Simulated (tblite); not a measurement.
Geometry relaxation of C3H20O4Si6 (part 1 of 2)

System: C3H20O4Si6.
Method: GFN2-xTB geometry optimisation, gas phase (tblite 0.8.0).

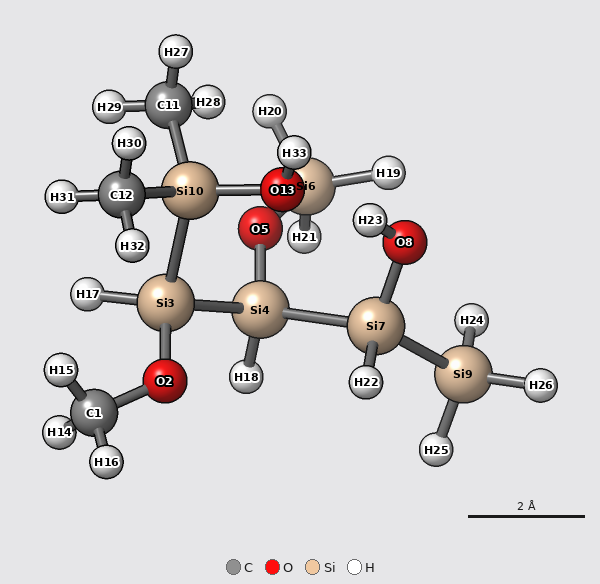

Fig. 1: The structure as given in the input (ball-and-stick view, seen at a tilt; atoms are numbered from 1 in the order of the input). Bond lengths as drawn: C–H 1.08 to 1.11 Å, C–O 1.41 Å, C–Si 1.86 to 1.87 Å, H–O 0.96 to 0.98 Å, H–Si 1.48 to 1.50 Å, O–Si 1.65 to 1.68 Å and Si–Si 2.31 to 2.37 Å.

### The input
```
{"job": {"xc": "GFN2-xTB", "basis": "xTB", "kind": "relax"}, "charge": 0, "multiplicity": 1}
C     -0.354400    -2.538800    -3.096300
O      0.169400    -1.928500    -1.937200
Si    -0.418800    -0.462400    -1.428300
Si     1.254400     0.911500    -0.625400
O      0.594300     2.330400    -0.078600
Si     1.023000     3.758400     0.630700
Si     2.261300    -0.293800     1.094500
O      1.313200    -0.261500     2.469400
Si     4.328300     0.675800     1.423600
Si    -1.990300    -0.767400     0.325900
C     -2.870000     0.851500     0.576500
C     -3.191400    -2.068100    -0.268200
O     -1.210800    -1.260700     1.730100
H     -0.177800    -1.915000    -3.982200
H     -1.438300    -2.725400    -2.982500
H      0.140800    -3.493000    -3.234600
H     -1.131200     0.186900    -2.573100
H      2.237100     1.189300    -1.696200
H      1.588500     3.482600     1.981100
H     -0.166800     4.621200     0.770400
H      2.042000     4.448200    -0.196700
H      2.437300    -1.715700     0.705200
H      0.432600    -0.677600     2.382000
H      4.177600     2.116100     1.752600
H      5.142000     0.577800     0.187200
H      5.059700     0.008400     2.528800
H     -3.647300     0.754100     1.337600
H     -2.177700     1.633000     0.920600
H     -3.340200     1.199500    -0.347000
H     -3.961000    -2.240900     0.489100
H     -3.675700    -1.754300    -1.195900
H     -2.682500    -3.013700    -0.454500
H     -1.784200    -1.596000     2.429200
```

The first line tells a small driver script what to run in tblite; the rest is the geometry in Å.

Machine: 1 CPU thread, shared host.

Command:
```bash
OMP_NUM_THREADS=1 python <driver script> task.json out
```

### What the program printed
```
step      E/eV     max force
  0   -1182.54335    1.913
  1   -1182.67575    0.877
  2   -1182.75314    0.537
  3   -1182.78987    0.608
  4   -1182.83670    0.748
  5   -1182.87122    0.538
  6   -1182.91317    0.482
  7   -1182.96166    0.478
  8   -1183.01392    0.555
  9   -1183.05350    0.534
 10   -1183.08024    0.340
 11   -1183.09779    0.217
 12   -1183.11067    0.252
 13   -1183.12543    0.321
 14   -1183.14275    0.276
 15   -1183.16004    0.304
 16   -1183.17632    0.296
 17   -1183.19126    0.279
 18   -1183.20423    0.315
 19   -1183.21580    0.246
 20   -1183.22681    0.240
 21   -1183.23760    0.213
 22   -1183.24912    0.241
 23   -1183.26043    0.223
 24   -1183.26931    0.232
 25   -1183.27661    0.218
 26   -1183.28429    0.228
 27   -1183.29270    0.233
 28   -1183.30070    0.262
 29   -1183.30716    0.181
 30   -1183.31167    0.122
 31   -1183.31466    0.098
 32   -1183.31710    0.142
 33   -1183.31967    0.164
 34   -1183.32298    0.150
 35   -1183.32733    0.154
 36   -1183.33200    0.130
 37   -1183.33586    0.114
 38   -1183.33877    0.095
 39   -1183.34139    0.101
 40   -1183.34431    0.096
 41   -1183.34758    0.113
 42   -1183.35101    0.137
 43   -1183.35433    0.171
 44   -1183.35737    0.156
 45   -1183.36019    0.118
 46   -1183.36262    0.111
 47   -1183.36485    0.106
 48   -1183.36714    0.132
 49   -1183.36910    0.100
 50   -1183.37065    0.086
 51   -1183.37214    0.104
 52   -1183.37390    0.088
 53   -1183.37594    0.099
 54   -1183.37792    0.092
 55   -1183.37967    0.100
 56   -1183.38146    0.115
 57   -1183.38353    0.124
 58   -1183.38577    0.130
 59   -1183.38785    0.102
 60   -1183.38985    0.109
 61   -1183.39212    0.114
 62   -1183.39469    0.121
 63   -1183.39714    0.104
 64   -1183.39903    0.080
 65   -1183.40045    0.088
 66   -1183.40179    0.089
 67   -1183.40344    0.122
 68   -1183.40538    0.111
 69   -1183.40733    0.089
 70   -1183.40903    0.088
 71   -1183.41049    0.086
 72   -1183.41168    0.078
 73   -1183.41270    0.058
 74   -1183.41364    0.065
 75   -1183.41462    0.079
 76   -1183.41579    0.100
 77   -1183.41717    0.088
 78   -1183.41859    0.087
 79   -1183.41983    0.075
 80   -1183.42082    0.070
 81   -1183.42161    0.058
 82   -1183.42225    0.054
 83   -1183.42274    0.050
 84   -1183.42315    0.037
 85   -1183.42315    0.037
 86   -1183.42336    0.031
 87   -1183.42384    0.033
 88   -1183.42399    0.036
 89   -1183.42450    0.036
 90   -1183.42481    0.038
 91   -1183.42518    0.034
 92   -1183.42553    0.036
 93   -1183.42591    0.044
 94   -1183.42623    0.050
 95   -1183.42652    0.042
 96   -1183.42682    0.040
 97   -1183.42719    0.047
 98   -1183.42759    0.040
 99   -1183.42798    0.043
100   -1183.42834    0.040
101   -1183.42867    0.043
102   -1183.42894    0.035
103   -1183.42917    0.034
104   -1183.42944    0.036
105   -1183.42983    0.055
106   -1183.43033    0.073
107   -1183.43084    0.064
108   -1183.43120    0.033
109   -1183.43144    0.033
110   -1183.43165    0.049
111   -1183.43190    0.053
112   -1183.43217    0.039
113   -1183.43245    0.038
114   -1183.43277    0.037
115   -1183.43312    0.051
116   -1183.43348    0.044
117   -1183.43378    0.041
118   -1183.43401    0.033
119   -1183.43422    0.040
120   -1183.43446    0.048
121   -1183.43475    0.044
122   -1183.43505    0.044
123   -1183.43532    0.038
124   -1183.43552    0.041
125   -1183.43570    0.032
126   -1183.43589    0.034
127   -1183.43612    0.035
128   -1183.43642    0.051
129   -1183.43677    0.060
130   -1183.43710    0.054
131   -1183.43743    0.046
132   -1183.43777    0.042
133   -1183.43813    0.047
134   -1183.43846    0.054
135   -1183.43871    0.049
136   -1183.43890    0.037
137   -1183.43908    0.028
138   -1183.43926    0.033
139   -1183.43945    0.048
140   -1183.43968    0.054
141   -1183.43997    0.046
142   -1183.44027    0.040
143   -1183.44049    0.032
144   -1183.44066    0.029
145   -1183.44082    0.031
146   -1183.44101    0.031
147   -1183.44120    0.030
148   -1183.44138    0.028
149   -1183.44156    0.027
150   -1183.44176    0.037
151   -1183.44201    0.042
152   -1183.44229    0.034
153   -1183.44251    0.026
154   -1183.44266    0.021
155   -1183.44279    0.029
156   -1183.44294    0.034
157   -1183.44312    0.028
158   -1183.44332    0.029
159   -1183.44351    0.024
160   -1183.44370    0.031
161   -1183.44389    0.034
162   -1183.44409    0.025
163   -1183.44429    0.029
164   -1183.44450    0.038
165   -1183.44475    0.047
166   -1183.44504    0.039
167   -1183.44533    0.027
168   -1183.44562    0.034
169   -1183.44587    0.038
170   -1183.44612    0.041
171   -1183.44632    0.028
172   -1183.44649    0.026
173   -1183.44666    0.033
174   -1183.44688    0.043
175   -1183.44711    0.045
176   -1183.44731    0.029
177   -1183.44745    0.018
178   -1183.44758    0.027
179   -1183.44774    0.036
180   -1183.44791    0.036
181   -1183.44809    0.030
182   -1183.44827    0.026
183   -1183.44849    0.040
184   -1183.44878    0.055
185   -1183.44904    0.046
186   -1183.44922    0.025
187   -1183.44935    0.024
188   -1183.44952    0.033
189   -1183.44979    0.044
190   -1183.45018    0.046
191   -1183.45048    0.029
192   -1183.45065    0.027
193   -1183.45077    0.024
194   -1183.45093    0.027
195   -1183.45117    0.029
196   -1183.45133    0.024
197   -1183.45150    0.023
198   -1183.45163    0.023
199   -1183.45179    0.030
200   -1183.45196    0.029
201   -1183.45213    0.029
202   -1183.45227    0.024
203   -1183.45239    0.029
204   -1183.45253    0.038
205   -1183.45270    0.040
206   -1183.45285    0.028
207   -1183.45296    0.024
208   -1183.45307    0.019
209   -1183.45322    0.031
210   -1183.45341    0.037
211   -1183.45364    0.037
212   -1183.45385    0.034
213   -1183.45407    0.032
214   -1183.45431    0.035
215   -1183.45453    0.040
216   -1183.45471    0.030
217   -1183.45486    0.033
218   -1183.45500    0.029
219   -1183.45517    0.030
220   -1183.45535    0.028
221   -1183.45549    0.022
222   -1183.45562    0.022
223   -1183.45573    0.021
224   -1183.45582    0.022
225   -1183.45591    0.022
226   -1183.45601    0.020
227   -1183.45613    0.020
228   -1183.45624    0.020
229   -1183.45633    0.017
230   -1183.45640    0.016
231   -1183.45648    0.017
232   -1183.45656    0.017
233   -1183.45664    0.017
234   -1183.45673    0.018
235   -1183.45681    0.026
236   -1183.45690    0.024
237   -1183.45699    0.019
238   -1183.45706    0.017
239   -1183.45713    0.019
240   -1183.45719    0.018
241   -1183.45724    0.013
242   -1183.45728    0.012
243   -1183.45732    0.017
244   -1183.45738    0.022
245   -1183.45743    0.021
246   -1183.45747    0.013
247   -1183.45750    0.009
248   -1183.45753    0.011
249   -1183.45757    0.012
250   -1183.45762    0.016
251   -1183.45768    0.018
252   -1183.45774    0.018
253   -1183.45780    0.013
254   -1183.45784    0.011
255   -1183.45786    0.013
256   -1183.45788    0.011
257   -1183.45791    0.011
258   -1183.45794    0.011
259   -1183.45797    0.012
260   -1183.45800    0.013
261   -1183.45803    0.016
262   -1183.45805    0.014
263   -1183.45807    0.008
264   -1183.45808    0.007
265   -1183.45809    0.006
266   -1183.45810    0.008
267   -1183.45811    0.008
268   -1183.45813    0.009
269   -1183.45814    0.009
270   -1183.45816    0.008
271   -1183.45818    0.010
272   -1183.45821    0.015
273   -1183.45823    0.016
274   -1183.45825    0.012
275   -1183.45827    0.010
276   -1183.45829    0.012
277   -1183.45832    0.012
278   -1183.45835    0.014
279   -1183.45837    0.010
280   -1183.45839    0.007
281   -1183.45840    0.009
282   -1183.45842    0.008
283   -1183.45843    0.008
284   -1183.45845    0.008
285   -1183.45847    0.007
286   -1183.45848    0.006
287   -1183.45848    0.006
288   -1183.45849    0.007
289   -1183.45850    0.007
290   -1183.45851    0.005
291   -1183.45851    0.005
292   -1183.45852    0.007
293   -1183.45852    0.006
294   -1183.45853    0.005
295   -1183.45854    0.004
296   -1183.45854    0.004
```

### Trajectory as extended XYZ (Å, eV, eV/Å), 7 of the 12 frames kept, from step=0 to step=296
```
33
Properties=species:S:1:pos:R:3:forces:R:3 step=0 energy=-1182.54335
C    -0.3544   -2.5388   -3.0963   -0.1680   0.0390   0.2590
O     0.1694   -1.9285   -1.9372   -0.3620   0.4800  -0.4820
Si   -0.4188   -0.4624   -1.4283   -0.3800   0.5000   0.6070
Si    1.2544    0.9115   -0.6254   -0.0350  -0.8030  -0.0820
O     0.5943    2.3304   -0.0786    0.3780   0.5100   0.1410
Si    1.0230    3.7584    0.6307    0.1520  -0.2990   0.0730
Si    2.2613   -0.2938    1.0945   -0.2670   0.3660   0.4440
O     1.3132   -0.2615    2.4694    0.1120  -0.3780  -0.8180
Si    4.3283    0.6758    1.4236   -0.0220  -0.0830   0.4550
Si   -1.9903   -0.7674    0.3259    1.7790  -0.2380  -0.6610
C    -2.8700    0.8515    0.5765   -0.4160   0.9070   0.4200
C    -3.1914   -2.0681   -0.2682   -0.7360  -0.5680   0.0950
O    -1.2108   -1.2607    1.7301   -0.6910   0.0450  -0.1620
H    -0.1778   -1.9150   -3.9822   -0.1080  -0.1030   0.2190
H    -1.4383   -2.7254   -2.9825    0.4030   0.1530  -0.1030
H     0.1408   -3.4930   -3.2346    0.1610  -0.1540   0.0220
H    -1.1312    0.1869   -2.5731   -0.0390  -0.2710   0.0190
H     2.2371    1.1893   -1.6962    0.0760   0.3400   0.1090
H     1.5885    3.4826    1.9811   -0.1920  -0.0140  -0.4420
H    -0.1668    4.6212    0.7704    0.0740  -0.3720  -0.1660
H     2.0420    4.4482   -0.1967   -0.2610  -0.2570   0.1260
H     2.4373   -1.7157    0.7052   -0.1370   0.0980   0.0250
H     0.4326   -0.6776    2.3820    0.5000   0.3250   0.0330
H     4.1776    2.1161    1.7526    0.2080  -0.2760  -0.0620
H     5.1420    0.5778    0.1872   -0.0860   0.0500   0.2960
H     5.0597    0.0084    2.5288    0.1040   0.2810  -0.2410
H    -3.6473    0.7541    1.3376   -0.0220   0.1980  -0.1070
H    -2.1777    1.6330    0.9206   -0.2710  -0.2690  -0.1880
H    -3.3402    1.1995   -0.3470    0.1290  -0.0610   0.3030
H    -3.9610   -2.2409    0.4891   -0.1030  -0.1850  -0.2820
H    -3.6757   -1.7543   -1.1959    0.0440  -0.1400   0.2710
H    -2.6825   -3.0137   -0.4545   -0.1460   0.0840   0.0160
H    -1.7842   -1.5960    2.4292    0.3230   0.0970  -0.1390
33
Properties=species:S:1:pos:R:3:forces:R:3 step=53 energy=-1183.37594
C    -0.3730   -2.5555   -3.0290    0.0100   0.0480   0.0190
O     0.1633   -1.4946   -2.3029   -0.0400  -0.0040   0.0520
Si   -0.5285   -0.1720   -1.6291   -0.0250  -0.0280  -0.0070
Si    1.4192    0.7756   -0.8394   -0.0140   0.0380   0.0080
O     0.8093    2.1673   -0.1902    0.0300  -0.0140  -0.0440
Si    0.9885    3.5610    0.5983   -0.0390  -0.0280  -0.0150
Si    2.5458   -0.2749    0.9037    0.0150  -0.0790  -0.0350
O     1.5239   -0.3147    2.1816   -0.0030  -0.0150  -0.0040
Si    4.4756    0.6672    1.7604   -0.0560  -0.0150  -0.0550
Si   -2.0830   -0.6536    0.0525    0.0040   0.0310  -0.0940
C    -3.0964    0.8636    0.6272    0.0200  -0.0290  -0.0060
C    -3.3755   -2.0662   -0.1448    0.0550   0.0300   0.0020
O    -1.0754   -1.0765    1.3083   -0.0170   0.0000   0.0280
H    -0.4654   -2.2702   -4.0801   -0.0010  -0.0350   0.0030
H    -1.3598   -2.8467   -2.6617    0.0140   0.0560   0.0610
H     0.3043   -3.4084   -2.9424   -0.0230   0.0460  -0.0330
H    -1.3302    0.5261   -2.6809    0.0130  -0.0370   0.0000
H     2.3914    1.2637   -1.8483    0.0020   0.0100  -0.0190
H     1.4583    3.2916    1.9547    0.0100  -0.0370   0.0270
H    -0.3596    4.1240    0.5869   -0.0200   0.0230  -0.0010
H     1.9504    4.3998   -0.1142   -0.0030  -0.0100  -0.0190
H     2.7746   -1.6966    0.5172    0.0170   0.0490  -0.0030
H     0.6076   -0.5586    2.0170   -0.0220  -0.0020  -0.0090
H     4.3293    2.0689    2.1716    0.0010   0.0120   0.0260
H     5.5057    0.6741    0.7100    0.0310   0.0070   0.0300
H     5.0846   -0.0224    2.9029    0.0330   0.0010   0.0400
H    -3.7610    0.6132    1.4498   -0.0290   0.0220   0.0340
H    -2.4406    1.6586    0.9677    0.0420   0.0200  -0.0110
H    -3.7087    1.2672   -0.1713   -0.0030   0.0010  -0.0180
H    -4.0374   -2.1238    0.7169   -0.0150  -0.0210  -0.0070
H    -3.9986   -1.9124   -1.0204    0.0040  -0.0120   0.0080
H    -2.8945   -3.0348   -0.2505    0.0080  -0.0140  -0.0150
H    -1.4611   -1.4078    2.1165    0.0040  -0.0150   0.0550
```

Run time: the GFN2-xTB geometry optimisation behind this (33 atoms in its input) took 9.5 s (wall time) on one thread of Intel Xeon Platinum 8581C. The machine was shared with other jobs, which can slow a run.
